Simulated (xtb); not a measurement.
# GFN2-xTB run of CH6O2Si2 (SMILES [SiH3]C1O[SiH2]O1)

Wanted: a structure relaxation of CH6O2Si2. 

The results are computed with xtb 6.7.1.

7 further runs of the same task are left out: 3 that didn't finish, 4 set aside as unsound or not needed.

### 1 Starting point

CH6O2Si2: 11 atoms, total charge 0, spin state singlet. SMILES: `[SiH3]C1O[SiH2]O1`. Geometry: a rough force-field guess. The run starts from this shape.

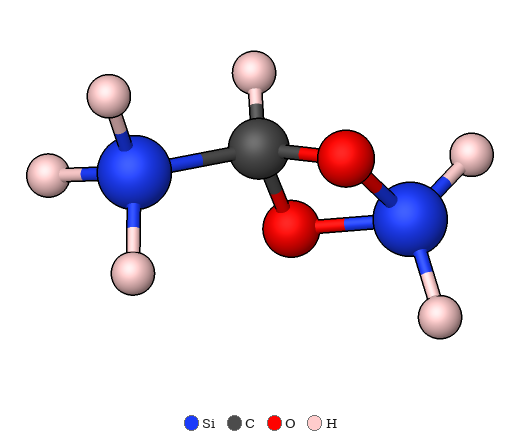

The structure, seen from a chosen angle (silicon blue, carbon dark grey, oxygen red, hydrogen pink).

### 2 A geometry optimisation at GFN2-xTB

The input, struc.tmol:

```
$coord
     -3.143181463090     -0.036093768980      1.556567408854  si
      0.405157281120      0.198988160923      0.877399839664  c
      1.075632110137      1.908056468035     -1.200354034362  o
      3.212534411864     -0.222609737481     -2.331166147338  si
      1.455089115962     -2.047329283420     -0.397220431396  o
     -4.163822543000      2.535067596185      2.540925747172  h
     -3.760177042780     -1.920150715232      3.462167232927  h
     -4.600349277789     -0.515517286798     -0.822219836825  h
      1.411436442483      0.680490377478      2.732732948821  h
      5.707917759432      0.146831719883     -1.416538703019  h
      2.523162321600     -0.835447919697     -4.963365666330  h
$end
```

Started as:

```
$ xtb --gfn 2 --opt --json --parallel 1 -- struc.tmol > struc.out 2> xtb.err
```

What it wrote:

```text
* xtb version 6.7.1
[...]
          :  # basis functions                  38          :
[...]
          :  # electrons                        30          :
[...]
          :  Hamiltonian                  GFN2-xTB          :
[...]
          :  net charge                          0          :
          :  unpaired electrons                  0          :
[...]
   *** convergence criteria satisfied after 13 iterations ***
[...]
   *** GEOMETRY OPTIMIZATION CONVERGED AFTER 11 ITERATIONS ***
[...]
   *** convergence criteria satisfied after 3 iterations ***
[...]
         ::                     SUMMARY                     ::
         :::::::::::::::::::::::::::::::::::::::::::::::::::::
         :: total energy             -16.863913724203 Eh    ::
         :: gradient norm              0.000433913179 Eh/a0 ::
         :: HOMO-LUMO gap              4.422946536530 eV    ::
         ::.................................................::
         :: SCC energy               -16.975573992568 Eh    ::
         :: -> isotropic ES            0.083224295194 Eh    ::
         :: -> anisotropic ES         -0.007521007090 Eh    ::
         :: -> anisotropic XC         -0.006342843872 Eh    ::
         :: -> dispersion             -0.007416822344 Eh    ::
         :: repulsion energy           0.111660268366 Eh    ::
         :: add. restraining           0.000000000000 Eh    ::
         :: total charge               0.000000000000 e     ::
         :::::::::::::::::::::::::::::::::::::::::::::::::::::
[...]
        15        2.0000           -0.3841174             -10.4524 (HOMO)
        16                         -0.2215771              -6.0294 (LUMO)
[...]
     #   Z          covCN         q      C6AA      α(0)
     1  14          3.641     0.445    98.978    19.080
     2   6          4.235     0.144    18.189     6.057
     3   8          1.624    -0.442    21.688     6.286
     4  14          4.118     0.639    93.369    18.477
     5   8          1.624    -0.442    21.689     6.286
     6   1          0.919    -0.073     4.711     3.395
     7   1          0.919    -0.073     4.717     3.397
     8   1          0.919    -0.066     4.520     3.325
     9   1          0.924    -0.007     3.180     2.789
    10   1          0.921    -0.060     4.342     3.259
    11   1          0.921    -0.065     4.471     3.307
[...]
molecular dipole:
                 x           y           z       tot (Debye)
 q only:       -0.437      -0.107      -0.352
   full:       -0.064      -0.036      -0.158       0.444
molecular quadrupole (traceless):
[...]
          | TOTAL ENERGY              -16.863913724203 Eh   |
          | GRADIENT NORM               0.000433913179 Eh/α |
          | HOMO-LUMO GAP               4.422946536530 eV   |
           -------------------------------------------------
[...]
```

Standard error:

```text
normal termination of xtb
```

Wall time 0.083 s (1 thread of Arm Neoverse V1, shared host).

Step by step:

| step | energy from the first frame kept (eV) |
| --- | --- |
| 0 | 0.0000 |
| 1 | -0.4216 |
| 2 | -0.5149 |
| 3 | -0.5461 |
| 4 | -0.5742 |
| 5 | -0.5900 |
| 6 | -0.5990 |
| 7 | -0.6035 |
| 8 | -0.6046 |
| 9 | -0.6047 |
| 10 | -0.6047 |

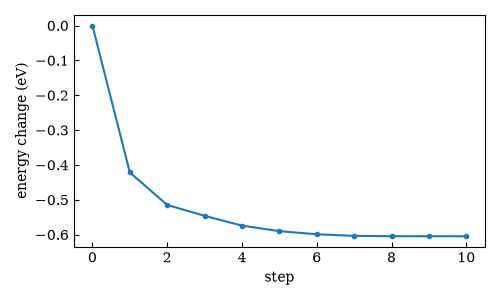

Energy along the run.

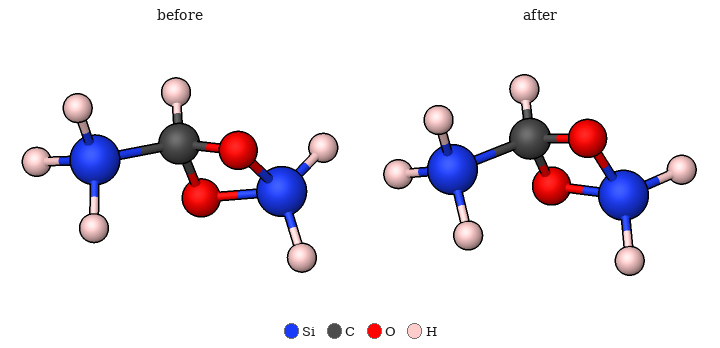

Before and after, at one scale.

After the run. Bond lengths: Si1–C2 1.899 Å, C2–O3 1.417 Å, O3–Si4 1.659 Å, C2–O5 1.417 Å, Si4–O5 1.659 Å, Si1–H6 1.462 Å, Si1–H7 1.462 Å, Si1–H8 1.462 Å, C2–H9 1.095 Å, Si4–H10 1.452 Å, Si4–H11 1.452 Å. Some angles: Si1–C2–O3 111.5°, Si1–C2–O5 111.4°, O3–C2–O5 99.7°, C2–O3–Si4 89.4°, O3–Si4–O5 81.5°, C2–O5–Si4 89.4°, Si1–C2–H9 114.4°, O3–C2–H9 109.5°, O5–C2–H9 109.5°, C2–Si1–H6 106.7°.

### 3 Outcome

Level: GFN2-xTB.

```
                      quantity          value
       total energy at the end   -16.86391 Eh
                 dipole moment         0.44 D
                   HOMO energy      -10.45 eV
                   LUMO energy       -6.03 eV
                 HOMO–LUMO gap        4.42 eV
             dispersion energy  -19.47 kJ/mol
mean polarisability (D4 model)     75.7 bohr³
```

What this shows: At the final geometry: Bond lengths: Si1–C2 1.899 Å, C2–O3 1.417 Å, O3–Si4 1.659 Å, C2–O5 1.417 Å, Si4–O5 1.659 Å, Si1–H6 1.462 Å, Si1–H7 1.462 Å, Si1–H8 1.462 Å, C2–H9 1.095 Å, Si4–H10 1.452 Å, Si4–H11 1.452 Å. Some angles: Si1–C2–O3 111.5°, Si1–C2–O5 111.4°, O3–C2–O5 99.7°, C2–O3–Si4 89.4°, O3–Si4–O5 81.5°, C2–O5–Si4 89.4°, Si1–C2–H9 114.4°, O3–C2–H9 109.5°, O5–C2–H9 109.5°, C2–Si1–H6 106.7°. The optimisation took 11 steps and changed the energy by -0.605 eV.
